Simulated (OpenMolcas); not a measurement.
**Single-point calculation of C2H6Ga (part 1 of 3)**

The run: single-point calculation of C2H6Ga, multiplicity 2, SMILES C[Ga]C. Method and program: HF/ANO-RCC-MB, ROHF, DKH2 (OpenMolcas 26.06).

The geometry comes from this level: PBE0-D4/def2-TZVP.

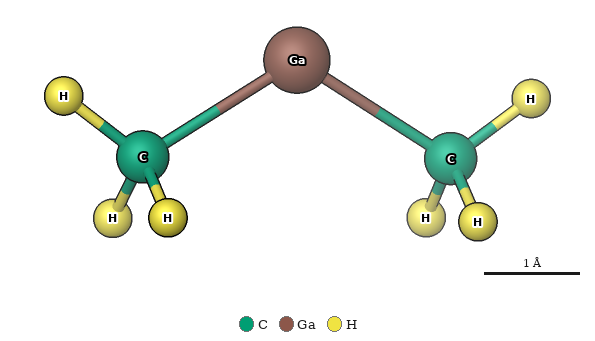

Figure 1. The structure (ball-and-stick view, seen at a tilt). Sticks mark near contacts. Bond lengths as drawn: C–Ga 2.00 Å and C–H 1.09 Å.

The input:
```
&GATEWAY
  Coord = coord.xyz
  Basis = ANO-RCC-MB
  Group = NoSym

&SEWARD

&SCF
  UHF
  Spin = 2
  PrOrbitals = 0

&RASSCF
  FileOrb = $Project.UnaOrb
  Spin = 2
  Nactel = 1 0 0
  Inactive = 24
  Ras2 = 1
  OutOrbitals = Canonical
  OrbListing = Nothing
```

File coord.xyz:
```
9

C     -1.246620     1.163020     0.175280
Ga     0.456630     0.385560     0.873010
C      1.273950    -1.139610    -0.126050
H     -2.014290     0.382510     0.177460
H     -1.092470     1.479700    -0.861100
H     -1.602690     2.011340     0.758180
H      2.201980    -1.496820     0.318200
H      1.469380    -0.822030    -1.155250
H      0.554120    -1.963680    -0.159730
```

Launched with:
```bash
export MOLCAS_MEM=1860
pymolcas step1.inp > step1.log
```

What the program printed:
```
--- Start Module: gateway ---

                                              &GATEWAY

                       available to each process: 1.9 GB of memory, 1 thread

++    Symmetry information:
      ---------------------

                    Character Table for C1

                             E
                    a        1  x, y, xy, Rz, z, xz, Ry, yz, Rx, I
--

++    Basis set information:
      ----------------------

      Basis set label: C.ANO-RCC...2S1P.

      Electronic valence basis set:
      ------------------
      Associated Effective Charge   6.000000 au
      Associated Actual Charge      6.000000 au
      Nuclear Model: Point charge

      Shell  nPrim  nBasis  Cartesian Spherical Contaminant
         s      14       2        X
         p       9       1        X

      Basis set label: GA.ANO-RCC...4S3P1D.

      Electronic valence basis set:
      ------------------
      Associated Effective Charge  31.000000 au
      Associated Actual Charge     31.000000 au
      Nuclear Model: Point charge

      Shell  nPrim  nBasis  Cartesian Spherical Contaminant
         s      20       4        X
         p      17       3        X
         d      11       1                 X

      Basis set label: C.ANO-RCC...2S1P.

      Electronic valence basis set:
      ------------------
      Associated Effective Charge   6.000000 au
      Associated Actual Charge      6.000000 au
      Nuclear Model: Point charge

      Shell  nPrim  nBasis  Cartesian Spherical Contaminant
         s      14       2        X
         p       9       1        X

      Basis set label: H.ANO-RCC...1S.

      Electronic valence basis set:
      ------------------
      Associated Effective Charge   1.000000 au
      Associated Actual Charge      1.000000 au
      Nuclear Model: Point charge

      Shell  nPrim  nBasis  Cartesian Spherical Contaminant
         s       8       1        X
--

++    Molecular structure info:
      -------------------------

                    ************************************************
                    **** Cartesian Coordinates / bohr, angstrom ****
                    ************************************************

     Center  Label                x              y              z                     x              y              z
        1      C1              -2.355770       2.197789       0.331231             -1.246620       1.163020       0.175280
        2      GA2              0.862906       0.728603       1.649750              0.456630       0.385560       0.873010
        3      C3               2.407417      -2.153551      -0.238200              1.273950      -1.139610      -0.126050
        4      H4              -3.806456       0.722839       0.335351             -2.014290       0.382510       0.177460
        5      H5              -2.064469       2.796228      -1.627243             -1.092470       1.479700      -0.861100
        6      H6              -3.028645       3.800882       1.432753             -1.602690       2.011340       0.758180
        7      H7               4.161139      -2.828580       0.601311              2.201980      -1.496820       0.318200
        8      H8               2.776726      -1.553412      -2.183106              1.469380      -0.822030      -1.155250
        9      H9               1.047135      -3.710817      -0.301846              0.554120      -1.963680      -0.159730

                    ***************************************
                    *    InterNuclear Distances / bohr    *
                    ***************************************

               1 C1            2 GA2           3 C3            4 H4            5 H5            6 H6
    1 C1       0.000000
    2 GA2      3.775828        0.000000
    3 C3       6.476601        3.775802        0.000000
    4 H4       2.068812        4.850837        6.871302        0.000000
    5 H5       2.068479        4.856262        6.813774        3.344433        0.000000
    6 H6       2.058158        4.962878        8.233961        3.359111        3.361925        0.000000
    7 H7       8.234527        4.962975        2.058151        8.727307        8.681193        9.814991
    8 H8       6.836367        4.853976        2.068627        7.406904        6.531884        8.685921
    9 H9       6.847787        4.852949        2.068694        6.604595        7.333512        8.720461

               7 H7            8 H8            9 H9
    7 H7       0.000000
    8 H8       3.360898        0.000000
    9 H9       3.360217        3.344402        0.000000

                    *******************************************
                    *    InterNuclear Distances / angstrom    *
                    *******************************************

               1 C1            2 GA2           3 C3            4 H4            5 H5            6 H6
    1 C1       0.000000
    2 GA2      1.998082        0.000000
    3 C3       3.427270        1.998068        0.000000
    4 H4       1.094768        2.566952        3.636137        0.000000
    5 H5       1.094592        2.569823        3.605694        1.769798        0.000000
    6 H6       1.089130        2.626242        4.357225        1.777565        1.779054        0.000000
    7 H7       4.357524        2.626293        1.089127        4.618292        4.593889        5.193870
    8 H8       3.617650        2.568613        1.094670        3.919565        3.456524        4.596391
    9 H9       3.623693        2.568070        1.094706        3.495001        3.880727        4.614669

               7 H7            8 H8            9 H9
    7 H7       0.000000
    8 H8       1.778510        0.000000
    9 H9       1.778150        1.769781        0.000000

                    **************************************
                    *    Valence Bond Angles / degree    *
                    **************************************
                          Atom centers                 Phi
                      4 H4       1 C1       5 H5       107.87
                      4 H4       1 C1       6 H6       108.97
                      5 H5       1 C1       6 H6       109.11
                      7 H7       3 C3       8 H8       109.06
                      7 H7       3 C3       9 H9       109.02
                      8 H8       3 C3       9 H9       107.87
--

            Nuclear Potential Energy            167.44423006 au

--- Stop Module: gateway /rc=_RC_ALL_IS_WELL_ ---

--- Start Module: seward ---

                                              &SEWARD

                       available to each process: 1.9 GB of memory, 1 thread

               SEWARD will generate:
                  Multipole Moment integrals up to order  2
                  Kinetic Energy integrals
                  Nuclear Attraction integrals (point charge)
                  One-Electron Hamiltonian integrals
                  Velocity integrals
                  Relativistic Douglas-Kroll-Hess integrals:
                    - Parametrization         : EXP
                    - DKH order of Hamiltonian: 2
                    - DKH order of Properties : 0
                         - multipole moment operators
                         - electric potential operators
                         - contact operators
                  Orbital angular momentum around (  0.5979   0.5049   1.1424 )
                  Velocity quadrupole around (  0.5979   0.5049   1.1424 )
                  Atomic mean-field integrals
                  Two-Electron Repulsion integrals

                   Integrals are discarded if absolute value <: 1.00E-14
                   Integral cutoff threshold is set to       <: 1.00E-16

            Nuclear Potential Energy            167.44423006 au

      Basis set specifications :
      Symmetry species         a
      Basis functions           34

--- Stop Module: seward /rc=_RC_ALL_IS_WELL_ ---
--- Module seward spent 4 seconds ---

--- Start Module: scf ---

                                                &SCF

                       available to each process: 1.9 GB of memory, 1 thread

++    Input section:
      --------------

      Header of the integral files:

      Cartesian coordinates in angstrom:
      -----------------------------------------------------
      No.  Label        X            Y            Z
      -----------------------------------------------------
       1   C1        -1.24662000   1.16302000   0.17528000
       2   GA2        0.45663000   0.38556000   0.87301000
       3   C3         1.27395000  -1.13961000  -0.12605000
       4   H4        -2.01429000   0.38251000   0.17746000
       5   H5        -1.09247000   1.47970000  -0.86110000
       6   H6        -1.60269000   2.01134000   0.75818000
       7   H7         2.20198000  -1.49682000   0.31820000
       8   H8         1.46938000  -0.82203000  -1.15525000
       9   H9         0.55412000  -1.96368000  -0.15973000
      -----------------------------------------------------
      Nuclear repulsion energy =  167.44423006
--

++    Orbital specifications:
      -----------------------

      Symmetry species               1
                                     a
      Frozen orbitals                0
      Occupied orbitals alpha       25
      Occupied orbitals beta        24
      Secondary orbitals alpha       9
      Secondary orbitals beta       10
      Deleted orbitals               0
      Total number of orbitals      34
      Number of basis functions     34
--

      Molecular charge                           0.000

++    Optimization specifications:
      ----------------------------

      SCF Algorithm: Conventional USCF
      D(i)-D(i-1) density differences are used
      Number of density matrices in core                 5
      Maximum number of NDDO SCF iterations            400
      Maximum number of HF SCF iterations              400
      Threshold for SCF energy change             1.00E-09
      Threshold for density matrix                1.00E-04
      Threshold for Fock matrix                   1.50E-04
      Threshold for linear dependence             1.00E-09
      Threshold at which DIIS is turned on        1.50E-01
      Maximum depth in the DIIS procedure                5
      Maximum depth in the BFGS Hessian update          30
      Threshold at which QNR/C2DIIS is turned on  7.50E-02
      Threshold for Norm(delta) (QNR/C2DIIS)      1.00E-03
      All orbitals punched on: UHFORB
--

      Input vectors read from INPORB
      Orbital file label: *Guess orbitals

++ Convergence information
                               UHF SCF        iterations: Energy and convergence statistics

Iter     Tot. SCF        One-elec.       Two-elec.     Energy      Max Dij or  Max Fij      DNorm      TNorm      AccCon     Time
         Energy          Energy          Energy        Change      Delta Norm                                                in Sec.

 The total and one-electron energies are shifted by a value of      2000. a.u.

   1   -21.152979734 -1145.413467020   956.816257230   0.00E+00    2.14E-01*   3.85E-01*    9.54E+00   2.41E+02   None         0.
   2   -21.260462458 -1146.587848857   957.883156343  -1.07E-01*   1.05E-01*   3.04E-02*    1.09E+00   2.41E+02   EDIIS        0.
   3   -21.270999475 -1146.895714574   958.180485043  -1.05E-02*   1.81E-02*   2.06E-02*    4.05E-01   2.41E+02   c2DIIS       0.
   4   -21.272729629 -1147.085649075   958.368689389  -1.73E-03*   1.25E-02*   3.00E-03*    5.71E-02   2.41E+02   QNRc2DIIS    0.
   5   -21.272768545 -1147.076914722   958.359916120  -3.89E-05*   1.58E-02*   1.47E-03*    2.93E-02   2.41E+02   QNRc2DIIS    0.
   6   -21.272787487 -1147.078563809   958.361546266  -1.89E-05*   2.28E-03*   3.54E-04*    3.61E-02   2.41E+02   QNRc2DIIS    0.
   7   -21.272788853 -1147.076469828   958.359450919  -1.37E-06*   3.85E-03*   2.62E-04*    4.53E-03   2.41E+02   QNRc2DIIS    0.
   8   -21.272790056 -1147.073425382   958.356405270  -1.20E-06*   2.47E-04    4.18E-05     6.93E-03   2.41E+02   QNRc2DIIS    0.
   9   -21.272790078 -1147.073148389   958.356128254  -2.21E-08*   3.62E-04    2.81E-05     4.36E-04   2.41E+02   QNRc2DIIS    0.
  10   -21.272790095 -1147.072993768   958.355973617  -1.64E-08*   7.52E-05    6.07E-06     6.38E-04   2.41E+02   QNRc2DIIS    0.
  11   -21.272790095 -1147.073080548   958.356060396  -7.03E-10    9.87E-06    8.75E-07     1.43E-04   2.41E+02   QNRc2DIIS    0.

       Convergence after  11 Iterations
--

 *****************************************************************************************************************************
 *                                             SCF/KS-DFT Program, Final results                                             *
 *                                                       Final Results                                                       *
 *****************************************************************************************************************************

::    Total SCF energy                              -2021.2727900953
      One-electron energy                           -3147.0730805479
      Two-electron energy                             958.3560603962
      Nuclear repulsion energy                        167.4442300564
      Kinetic energy (interpolated)                  2135.1296455884
      Virial theorem                                    0.9466745002
      Total spin, S(S+1)                                0.7536280259
      Total spin, S                                     0.5018123706
      Max non-diagonal density matrix element           0.0000030060
      Max non-diagonal Fock matrix element              0.0000009291

      No orbitals printed

++    Static properties:
      ------------------

      LoProp Charges per center

                   C1       GA2      C3       H4       H5       H6       H7       H8       H9
      Nuclear      6.0000  31.0000   6.0000   1.0000   1.0000   1.0000   1.0000   1.0000   1.0000
      Electronic  -6.5137 -30.5591  -6.5137  -0.9018  -0.9020  -0.9029  -0.9029  -0.9019  -0.9019

      Total       -0.5137   0.4409  -0.5137   0.0982   0.0980   0.0971   0.0971   0.0981   0.0981
--

      No orbitals printed

++    Molecular charges:
      ------------------

      Mulliken charges per centre
      ---------------------------
```

Timing: the OpenMolcas run behind this (9 atoms in its input) took 7.5 s of wall time on one thread of AMD EPYC 7R43 (Zen 3). The host was shared with other jobs, which can slow a run.
